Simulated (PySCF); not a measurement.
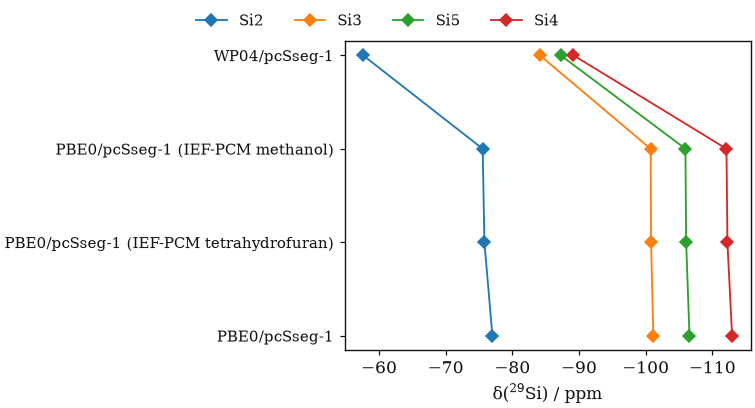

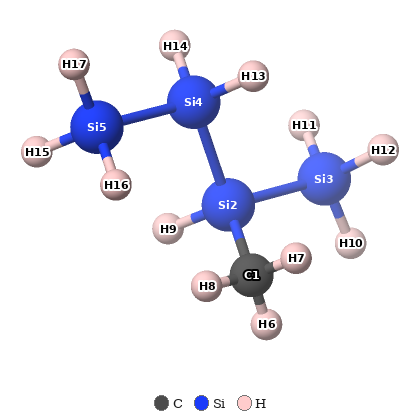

GIAO ²⁹Si shifts of CH₁₂Si₄, SMILES C[Si@H]([SiH3])[SiH2][SiH3] at several levels, one geometry, PySCF 2.14.0, at a PBE0-D3(BJ)/def2-SVP geometry (no frequency check); values of one conformer, averaged over methyl-type rotors and exact or near symmetry; other conformers aren't averaged in; each against TMS at the same level.

How much does each signal move over these levels?

| atoms | lowest | highest | spread (ppm) |
| --- | --- | --- | --- |
| Si2 | −77.0 | −57.6 | 19.4 |
| Si3 | −101.2 | −84.1 | 17.0 |
| Si5 | −106.6 | −87.2 | 19.3 |
| Si4 | −113.0 | −89.2 | 23.8 |

Do all levels give the signals in the same order?

Yes, the order of the signals is the same at every level.

Timing: 4 timed runs behind this (inputs of 17 atoms) needed 54 to 63 s of wall time each, on one thread of Intel Xeon at 2.5 GHz. The hosts were shared with other jobs, which can slow a run.
